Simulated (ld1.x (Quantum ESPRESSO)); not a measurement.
# Nickel: generating and testing a PAW potential, part 2 of 2

Do these settings give a usable potential? It is generated, then checked for transferability, scattering, ghosts and hardness.

ld1.x (Quantum ESPRESSO) 7.5; LDA (PW92), scalar-relativistic. Step numbers count through all parts.

## (3) Testing the new file in other configurations

Ni.test.in reads:

```
 &input
   title='Ni', zed=28., rel=1, dft='PW', iswitch=2,
   config='[Ar] 3d8 4s2 4p0'
 /
 &test
   file_pseudo='Ni.UPF', nconf=10,
   configts(1)='3p6 3d8 4s2 4p0',
   configts(2)='3p6 3d8 4s1 4p0',
   configts(3)='3p6 3d8 4s0 4p0',
   configts(4)='3p6 3d7 4s0 4p0',
   configts(5)='3p6 3d8.5 4s1.5 4p0',
   configts(6)='3p6 3d8 4s1 4p1',
   configts(7)='3p6 3d9 4s1 4p0',
   configts(8)='3p6 3d7 4s2 4p1',
   configts(9)='3p6 3d8 4s2 4p0', lsdts(9)=1,
   configts(10)='3p6 3d8 4s1 4p0', lsdts(10)=1
 /
```

Launch:

```sh
ld1.x < Ni.test.in > Ni.test.out
```

Ni.test.out, the pseudopotential blocks:

```text
     ---------------------- Testing the pseudopotential ----------------------

     Ni
     scalar relativistic calculation

     atomic number is 28.00   valence charge is 16.00
     dft =SLA  PW   NOGX NOGC   lsd =0 sic =0 latt =0  beta=0.20 tr2=1.0E-14
     mesh =1195 r(mesh) =  98.77016 xmin = -7.00 dx = 0.01250

     n l     nl             e AE (Ry)        e PS (Ry)    De AE-PS (Ry)
     2 1     3P   1( 6.00)       -5.23750       -5.23750        0.00001
     3 2     3D   1( 8.00)       -0.67180       -0.67181        0.00001
     1 0     4S   1( 2.00)       -0.43067       -0.43067        0.00000
     3 1     4P   1( 0.00)       -0.09830       -0.09830       -0.00000

     eps = 6.3E-16  iter =  4

     Etot =   -3036.119779 Ry,   -1518.059890 Ha,  -41308.514002 eV
     Etotps =  -343.573466 Ry,    -171.786733 Ha,   -4674.555143 eV

     Ekin =     317.583571 Ry,     158.791785 Ha,    4320.944604 eV
     Encl =    -765.608606 Ry,    -382.804303 Ha,  -10416.635742 eV
     Ehrt =     225.861782 Ry,     112.930891 Ha,    3073.006092 eV
     Ecxc =    -121.410213 Ry,     -60.705106 Ha,   -1651.870098 eV
     (Ecc =     -41.731703 Ry,     -20.865851 Ha,    -567.788742 eV)

     ---------------------- End of pseudopotential test ----------------------

     ---------------------- Testing the pseudopotential ----------------------

     Ni
     scalar relativistic calculation

     atomic number is 28.00   valence charge is 16.00
     dft =SLA  PW   NOGX NOGC   lsd =0 sic =0 latt =0  beta=0.20 tr2=1.0E-14
     mesh =1195 r(mesh) =  98.77016 xmin = -7.00 dx = 0.01250

     n l     nl             e AE (Ry)        e PS (Ry)    De AE-PS (Ry)
     2 1     3P   1( 6.00)       -5.91373       -5.91320       -0.00053
     3 2     3D   1( 8.00)       -1.34235       -1.34201       -0.00034
     1 0     4S   1( 1.00)       -0.99266       -0.99275        0.00009
     3 1     4P   1( 0.00)       -0.57281       -0.57288        0.00007

     eps = 3.4E-15  iter = 11

     Etot =   -3035.414623 Ry,   -1517.707312 Ha,  -41298.919866 eV
     Etotps =  -342.868192 Ry,    -171.434096 Ha,   -4664.959401 eV
     dEtot_ae =       0.705156 Ry
     dEtot_ps =       0.705274 Ry,   Delta E=      -0.000118 Ry

     Ekin =     316.934796 Ry,     158.467398 Ha,    4312.117580 eV
     Encl =    -754.293627 Ry,    -377.146814 Ha,  -10262.687616 eV
     Ehrt =     215.481272 Ry,     107.740636 Ha,    2931.772061 eV
     Ecxc =    -120.990633 Ry,     -60.495317 Ha,   -1646.161427 eV
     (Ecc =     -41.731703 Ry,     -20.865851 Ha,    -567.788742 eV)

     ---------------------- End of pseudopotential test ----------------------

     ---------------------- Testing the pseudopotential ----------------------

     Ni
     scalar relativistic calculation

     atomic number is 28.00   valence charge is 16.00
     dft =SLA  PW   NOGX NOGC   lsd =0 sic =0 latt =0  beta=0.20 tr2=1.0E-14
     mesh =1195 r(mesh) =  98.77016 xmin = -7.00 dx = 0.01250

     n l     nl             e AE (Ry)        e PS (Ry)    De AE-PS (Ry)
     2 1     3P   1( 6.00)       -6.69241       -6.69194       -0.00047
     3 2     3D   1( 8.00)       -2.11016       -2.10972       -0.00044
     1 0     4S   1( 0.00)       -1.60490       -1.60482       -0.00009
     3 1     4P   1( 0.00)       -1.10631       -1.10640        0.00009

     eps = 2.6E-15  iter =  9

     Etot =   -3034.117141 Ry,   -1517.058571 Ha,  -41281.266723 eV
     Etotps =  -341.570545 Ry,    -170.785272 Ha,   -4647.304014 eV
     dEtot_ae =       2.002638 Ry
     dEtot_ps =       2.002921 Ry,   Delta E=      -0.000283 Ry

     Ekin =     315.607997 Ry,     157.803998 Ha,    4294.065548 eV
     Encl =    -740.862734 Ry,    -370.431367 Ha,  -10079.951002 eV
     Ehrt =     204.228849 Ry,     102.114424 Ha,    2778.675042 eV
     Ecxc =    -120.544656 Ry,     -60.272328 Ha,   -1640.093602 eV
     (Ecc =     -41.731703 Ry,     -20.865851 Ha,    -567.788742 eV)

     ---------------------- End of pseudopotential test ----------------------

     ---------------------- Testing the pseudopotential ----------------------

     Ni
     scalar relativistic calculation

     atomic number is 28.00   valence charge is 16.00
     dft =SLA  PW   NOGX NOGC   lsd =0 sic =0 latt =0  beta=0.20 tr2=1.0E-14
     mesh =1195 r(mesh) =  98.77016 xmin = -7.00 dx = 0.01250

     n l     nl             e AE (Ry)        e PS (Ry)    De AE-PS (Ry)
     2 1     3P   1( 6.00)       -8.13176       -8.13701        0.00525  !
     3 2     3D   1( 7.00)       -3.48316       -3.48763        0.00446
     1 0     4S   1( 0.00)       -2.46586       -2.46647        0.00061
     3 1     4P   1( 0.00)       -1.86613       -1.86654        0.00041

     eps = 6.0E-16  iter = 10

     Etot =   -3031.338647 Ry,   -1515.669324 Ha,  -41243.463385 eV
     Etotps =  -338.790352 Ry,    -169.395176 Ha,   -4609.477561 eV
     dEtot_ae =       4.781132 Ry
     dEtot_ps =       4.783114 Ry,   Delta E=      -0.001982 Ry

     Ekin =     312.372357 Ry,     156.186179 Ha,    4250.042430 eV
     Encl =    -716.823371 Ry,    -358.411685 Ha,   -9752.878805 eV
     Ehrt =     184.871953 Ry,      92.435976 Ha,    2515.311053 eV
     Ecxc =    -119.211291 Ry,     -59.605645 Ha,   -1621.952238 eV
     (Ecc =     -41.731703 Ry,     -20.865851 Ha,    -567.788742 eV)

     ---------------------- End of pseudopotential test ----------------------

     ---------------------- Testing the pseudopotential ----------------------

     Ni
     scalar relativistic calculation

     atomic number is 28.00   valence charge is 16.00
     dft =SLA  PW   NOGX NOGC   lsd =0 sic =0 latt =0  beta=0.20 tr2=1.0E-14
     mesh =1195 r(mesh) =  98.77016 xmin = -7.00 dx = 0.01250

     n l     nl             e AE (Ry)        e PS (Ry)    De AE-PS (Ry)
     2 1     3P   1( 6.00)       -5.04394       -5.04294       -0.00099
     3 2     3D   1( 8.50)       -0.50390       -0.50338       -0.00052
     1 0     4S   1( 1.50)       -0.38722       -0.38743        0.00022
     3 1     4P   1( 0.00)       -0.07914       -0.07922        0.00008

     eps = 5.4E-15  iter = 13

     Etot =   -3036.208366 Ry,   -1518.104183 Ha,  -41309.719280 eV
     Etotps =  -343.661822 Ry,    -171.830911 Ha,   -4675.757292 eV
     dEtot_ae =      -0.088586 Ry
     dEtot_ps =      -0.088356 Ry,   Delta E=      -0.000230 Ry

     Ekin =     317.738509 Ry,     158.869255 Ha,    4323.052647 eV
     Encl =    -768.302915 Ry,    -384.151457 Ha,  -10453.293684 eV
     Ehrt =     228.563072 Ry,     114.281536 Ha,    3109.759012 eV
     Ecxc =    -121.660488 Ry,     -60.830244 Ha,   -1655.275268 eV
     (Ecc =     -41.731703 Ry,     -20.865851 Ha,    -567.788742 eV)

     ---------------------- End of pseudopotential test ----------------------

     ---------------------- Testing the pseudopotential ----------------------

     Ni
     scalar relativistic calculation

     atomic number is 28.00   valence charge is 16.00
     dft =SLA  PW   NOGX NOGC   lsd =0 sic =0 latt =0  beta=0.20 tr2=1.0E-14
     mesh =1195 r(mesh) =  98.77016 xmin = -7.00 dx = 0.01250

     n l     nl             e AE (Ry)        e PS (Ry)    De AE-PS (Ry)
     2 1     3P   1( 6.00)       -5.38211       -5.38183       -0.00028
     3 2     3D   1( 8.00)       -0.81255       -0.81237       -0.00018
     1 0     4S   1( 1.00)       -0.52208       -0.52211        0.00003
     3 1     4P   1( 1.00)       -0.16599       -0.16599        0.00001

     eps = 4.7E-15  iter = 14

     Etot =   -3035.775928 Ry,   -1517.887964 Ha,  -41303.835667 eV
     Etotps =  -343.229563 Ry,    -171.614781 Ha,   -4669.876102 eV
     dEtot_ae =       0.343851 Ry
     dEtot_ps =       0.343903 Ry,   Delta E=      -0.000052 Ry

     Ekin =     317.262713 Ry,     158.631357 Ha,    4316.579113 eV
     Encl =    -762.869790 Ry,    -381.434895 Ha,  -10379.372251 eV
     Ehrt =     223.661682 Ry,     111.830841 Ha,    3043.072202 eV
     Ecxc =    -121.284168 Ry,     -60.642084 Ha,   -1650.155166 eV
     (Ecc =     -41.731703 Ry,     -20.865851 Ha,    -567.788742 eV)

     ---------------------- End of pseudopotential test ----------------------

     ---------------------- Testing the pseudopotential ----------------------

     Ni
     scalar relativistic calculation

     atomic number is 28.00   valence charge is 16.00
     dft =SLA  PW   NOGX NOGC   lsd =0 sic =0 latt =0  beta=0.20 tr2=1.0E-14
     mesh =1195 r(mesh) =  98.77016 xmin = -7.00 dx = 0.01250

     n l     nl             e AE (Ry)        e PS (Ry)    De AE-PS (Ry)
     2 1     3P   1( 6.00)       -4.87747       -4.87632       -0.00115
     3 2     3D   1( 9.00)       -0.36150       -0.36104       -0.00046
     1 0     4S   1( 1.00)       -0.34767       -0.34809        0.00042
     3 1     4P   1( 0.00)       -0.06184       -0.06202        0.00018

     eps = 1.6E-15  iter = 13

     Etot =   -3036.240101 Ry,   -1518.120051 Ha,  -41310.151068 eV
     Etotps =  -343.693126 Ry,    -171.846563 Ha,   -4676.183207 eV
     dEtot_ae =      -0.120322 Ry
     dEtot_ps =      -0.119660 Ry,   Delta E=      -0.000662 Ry

     Ekin =     317.780558 Ry,     158.890279 Ha,    4323.624752 eV
     Encl =    -770.520476 Ry,    -385.260238 Ha,  -10483.465139 eV
     Ehrt =     230.917204 Ry,     115.458602 Ha,    3141.788618 eV
     Ecxc =    -121.870413 Ry,     -60.935206 Ha,   -1658.131438 eV
     (Ecc =     -41.731703 Ry,     -20.865851 Ha,    -567.788742 eV)

     ---------------------- End of pseudopotential test ----------------------

     ---------------------- Testing the pseudopotential ----------------------

     Ni
     scalar relativistic calculation

     atomic number is 28.00   valence charge is 16.00
     dft =SLA  PW   NOGX NOGC   lsd =0 sic =0 latt =0  beta=0.20 tr2=1.0E-14
     mesh =1195 r(mesh) =  98.77016 xmin = -7.00 dx = 0.01250

     n l     nl             e AE (Ry)        e PS (Ry)    De AE-PS (Ry)
     2 1     3P   1( 6.00)       -5.83131       -5.83722        0.00591  !
     3 2     3D   1( 7.00)       -1.20938       -1.21388        0.00450
     1 0     4S   1( 2.00)       -0.60751       -0.60707       -0.00044
     3 1     4P   1( 1.00)       -0.20226       -0.20219       -0.00007

     eps = 8.9E-15  iter = 15

     Etot =   -3035.335900 Ry,   -1517.667950 Ha,  -41297.848776 eV
     Etotps =  -342.787746 Ry,    -171.393873 Ha,   -4663.864881 eV
     dEtot_ae =       0.783880 Ry
     dEtot_ps =       0.785720 Ry,   Delta E=      -0.001840 Ry

     Ekin =     316.439685 Ry,     158.219842 Ha,    4305.381241 eV
     Encl =    -756.159624 Ry,    -378.079812 Ha,  -10288.075797 eV
     Ehrt =     217.599232 Ry,     108.799616 Ha,    2960.588374 eV
     Ecxc =    -120.667039 Ry,     -60.333519 Ha,   -1641.758700 eV
     (Ecc =     -41.731703 Ry,     -20.865851 Ha,    -567.788742 eV)

     ---------------------- End of pseudopotential test ----------------------

     ---------------------- Testing the pseudopotential ----------------------

     Ni
     scalar relativistic calculation

     atomic number is 28.00   valence charge is 16.00
     dft =SLA  PW   NOGX NOGC   lsd =1 sic =0 latt =0  beta=0.20 tr2=1.0E-14
     mesh =1195 r(mesh) =  98.77016 xmin = -7.00 dx = 0.01250

     n l     nl             e AE (Ry)        e PS (Ry)    De AE-PS (Ry)
     2 1     3P   1( 3.00)       -5.30740       -5.30719       -0.00021
     3 2     3D   1( 5.00)       -0.73429       -0.73410       -0.00019
     1 0     4S   1( 1.00)       -0.44270       -0.44274        0.00004
     3 1     4P   1( 0.00)       -0.10247       -0.10248        0.00001
     2 1     3P   2( 3.00)       -5.15063       -5.15066        0.00003
     3 2     3D   2( 3.00)       -0.59575       -0.59583        0.00008
     1 0     4S   2( 1.00)       -0.41766       -0.41767        0.00000
     3 1     4P   2( 0.00)       -0.09433       -0.09433        0.00000

     eps = 4.8E-15  iter = 11

     Etot =   -3036.189067 Ry,   -1518.094534 Ha,  -41309.456715 eV
     Etotps =  -343.642625 Ry,    -171.821312 Ha,   -4675.496097 eV
     dEtot_ae =      -0.069288 Ry
     dEtot_ps =      -0.069159 Ry,   Delta E=      -0.000129 Ry

     Ekin =     317.681047 Ry,     158.840523 Ha,    4322.270835 eV
     Encl =    -765.768327 Ry,    -382.884163 Ha,  -10418.808857 eV
     Ehrt =     225.938573 Ry,     112.969287 Ha,    3074.050890 eV
     Ecxc =    -121.493918 Ry,     -60.746959 Ha,   -1653.008966 eV
     (Ecc =     -41.731703 Ry,     -20.865851 Ha,    -567.788742 eV)

     ---------------------- End of pseudopotential test ----------------------

     ---------------------- Testing the pseudopotential ----------------------

     Ni
     scalar relativistic calculation

     atomic number is 28.00   valence charge is 16.00
     dft =SLA  PW   NOGX NOGC   lsd =1 sic =0 latt =0  beta=0.20 tr2=1.0E-14
     mesh =1195 r(mesh) =  98.77016 xmin = -7.00 dx = 0.01250

     n l     nl             e AE (Ry)        e PS (Ry)    De AE-PS (Ry)
     2 1     3P   1( 3.00)       -5.97883       -5.97827       -0.00056
     3 2     3D   1( 5.00)       -1.40565       -1.40518       -0.00047
     1 0     4S   1( 1.00)       -1.03446       -1.03455        0.00009
     3 1     4P   1( 0.00)       -0.60439       -0.60445        0.00006
     2 1     3P   2( 3.00)       -5.81757       -5.81712       -0.00046
     3 2     3D   2( 3.00)       -1.24904       -1.24880       -0.00024
     1 0     4S   2( 0.00)       -0.92564       -0.92566        0.00002
     3 1     4P   2( 0.00)       -0.52029       -0.52034        0.00005

     eps = 4.2E-15  iter = 14

     Etot =   -3035.519500 Ry,   -1517.759750 Ha,  -41300.346790 eV
     Etotps =  -342.972976 Ry,    -171.486488 Ha,   -4666.385065 eV
     dEtot_ae =       0.600279 Ry
     dEtot_ps =       0.600490 Ry,   Delta E=      -0.000211 Ry

     Ekin =     317.069220 Ry,     158.534610 Ha,    4313.946512 eV
     Encl =    -754.585033 Ry,    -377.292516 Ha,  -10266.652393 eV
     Ehrt =     215.656457 Ry,     107.828229 Ha,    2934.155574 eV
     Ecxc =    -121.113621 Ry,     -60.556810 Ha,   -1647.834759 eV
     (Ecc =     -41.731703 Ry,     -20.865851 Ha,    -567.788742 eV)

     ---------------------- End of pseudopotential test ----------------------
```

Energies count from the reference configuration 3p6 3d8 4s2 4p0; the error is all-electron less pseudo. Spin-polarised rows fill open shells by Hund's rule and count from the unpolarised reference. The frozen-core shift comes from a second all-electron run, not shown, with the core orbitals held at their reference shape; it is that run's ΔE less the relaxed one.

```tsv
valence configuration	charge	ΔE all-electron (eV)	error AE − PS (meV)	frozen-core shift (meV)
3p6 3d8 4s1 4p0	+1	9.594	-1.6	+1.3
3p6 3d8 4s0 4p0	+2	27.247	-3.9	+3.9
3p6 3d7 4s0 4p0	+3	65.051	-27	+23
3p6 3d8.5 4s1.5 4p0	0	-1.205	-3.1	+4.5
3p6 3d8 4s1 4p1	0	4.678	-0.7	+0.7
3p6 3d9 4s1 4p0	0	-1.637	-9.0	+12
3p6 3d7 4s2 4p1	0	10.665	-25	+15
3p6 3d8 4s2 4p0 (spin-polarised)	0	-0.943	-1.8	+2.0
3p6 3d8 4s1 4p0 (spin-polarised)	+1	8.167	-2.9	+3.0
```

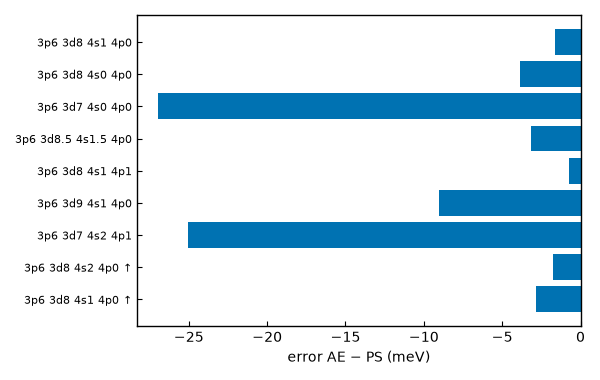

Error of the potential in each test configuration; ↑ marks spin-polarised tests.

## (4) Logarithmic derivatives

Taken from the files of the generation run. The phase is arctan(r·u′/u) with u = r·R, unwrapped, with energies in Ry. A pole is an energy at which the radial function vanishes at the test radius. The pseudo phase is shifted by a multiple of π to meet the all-electron one at the reference energy. Levels narrower than the energy grid can be missing from the poles. The last column is the largest difference on the grid between −1 and +1 Ry.

```tsv
channel	radius (bohr)	reference (Ry)	poles AE	poles PS	window around the reference with phases within 0.05 rad (Ry)	largest difference near zero (rad)
s	2.55	-0.43	1.30	-3.77, 1.30	-3.7 to 4.8	0.000
p	2.55	-0.10	-5.22, 2.35	-5.22, 2.34	the whole range	0.000
d	2.55	-0.67	-0.57, 4.22	-0.57, 4.21	the whole range	0.000
```

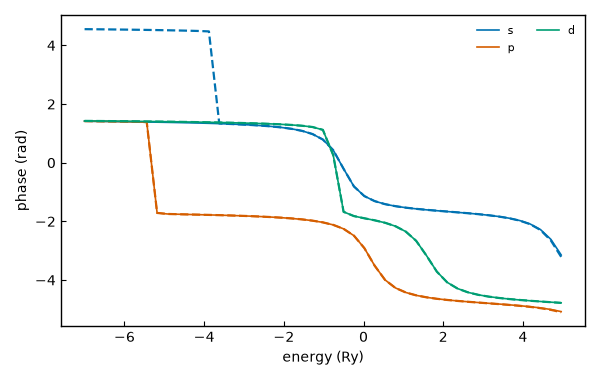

Phases by channel: all-electron solid, pseudo dashed.

## (5) Cutoff and ghost test in a Bessel basis

A separate test, outside the generator: the pseudo-atom's Hamiltonian at the reference potential is diagonalised in spherical Bessel functions j_l(qr) that vanish at 20 bohr, with q² up to the cutoff.

All-electron valence levels (Ry): 4s -0.4307, 3p -5.2375, 4p -0.0983, 3d -0.6718. The lowest levels of each channel (Ry) by cutoff; the last column sums, over occupied levels, occupation times the distance from the level at 400 Ry. A positive value at high cutoff is not a bound level.

```tsv
cutoff (Ry)	s #1	s #2	p #1	p #2	d #1	f #1	Σ f·Δε (mRy)
8	-0.4306	0.0074	-2.6603	-0.0205	0.0642	0.1143	21351.8
15	-0.4307	0.0074	-4.4161	-0.0545	0.0635	0.1143	10811.1
25	-2.3979	-0.4307	-5.0626	-0.0727	0.0181	0.1143	6569.2
40	-3.5760	-0.4307	-5.2197	-0.0826	-0.6034	0.1143	654.7
60	-3.7486	-0.4307	-5.2365	-0.0925	-0.6707	0.1143	14.8
80	-3.7620	-0.4307	-5.2370	-0.0979	-0.6711	0.1143	8.5
90	-3.7631	-0.4307	-5.2373	-0.0981	-0.6715	0.1143	3.5
120	-3.7635	-0.4307	-5.2374	-0.0982	-0.6717	0.1143	1.3
140	-3.7635	-0.4307	-5.2375	-0.0983	-0.6718	0.1143	0.6
180	-3.7635	-0.4307	-5.2375	-0.0983	-0.6718	0.1143	0.2
400	-3.7635	-0.4307	-5.2375	-0.0983	-0.6718	0.1143	0.0
```

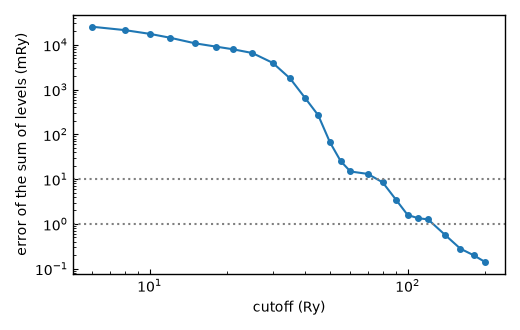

Occupation-weighted error of the valence levels against the cutoff; the dotted lines mark 10 and 1 mRy.

The sum stays within 10 mRy from 80 Ry and within 1 mRy from 140 Ry. The sum leaves out empty levels, which can need more. Ghost test: ghost state, bound below the all-electron valence or empty levels of the same l: s at -51.2 eV.

## (6) Summary of results

This closing draws on all 2 parts.

| quantity | value |
| --- | --- |
| cutoffs for 10 and 1 mRy, occupied levels | 80 Ry and 140 Ry |
| bound ghosts | s at -51.21 eV |
| largest test error (AE − PS), unpolarised tests | -27 meV, for 3p6 3d7 4s0 4p0 |
| largest phase difference near zero energy, channels read | 0.000 rad |
| lowest eigenvalue of the overlap (Bessel basis) | 0.166 (p) |
| density cutoff estimated by the generator | 324 Ry |

It has a bound ghost (s), a state that the atom doesn't have, and that rules the file out. The worst unpolarised test, 3p6 3d7 4s0 4p0, is off by 27 meV on 65.1 eV; by total energies transferability rates as fair. That test lies far up in energy; among those under 40 eV, nearer to bonding, the largest error is 25 meV. Freezing the core accounts for most of it. By its cutoff, 80 Ry for the looser tolerance, it is hard. Near zero energy the phases of the channels with partial waves agree within 0.001 rad. The pseudo curves have a pole with no partner nearby in the atom's: s at -3.77 Ry. All of this concerns the isolated atom, not yet a solid.

Run time: the calculation behind this took 4 s (wall time) on one thread of Intel Xeon 6975P-C. The machine was shared with other jobs.
